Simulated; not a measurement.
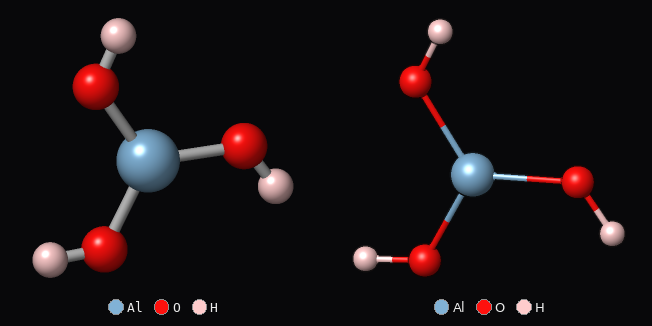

Figure made from data computed with an electronic-structure code.

Both panels show the same species.

Give the formula.

AlH₃O₃, 7 atoms: 1 aluminium, 3 hydrogen and 3 oxygen.

Count the bonded pairs by element.

3 Al–O, 3 O–H. Sticks follow a distance rule.

How many sets of symmetry-equivalent atoms are there?

3: 1 Al, 3 O, 3 H.

What is the point group of this geometry?

C3h.

The PBE0-D4/def2-TZVP relaxation behind this (7 atoms in its input) took 12 s on 8 threads of Intel Xeon at 2.5 GHz. The host was shared, and the program was a development build.
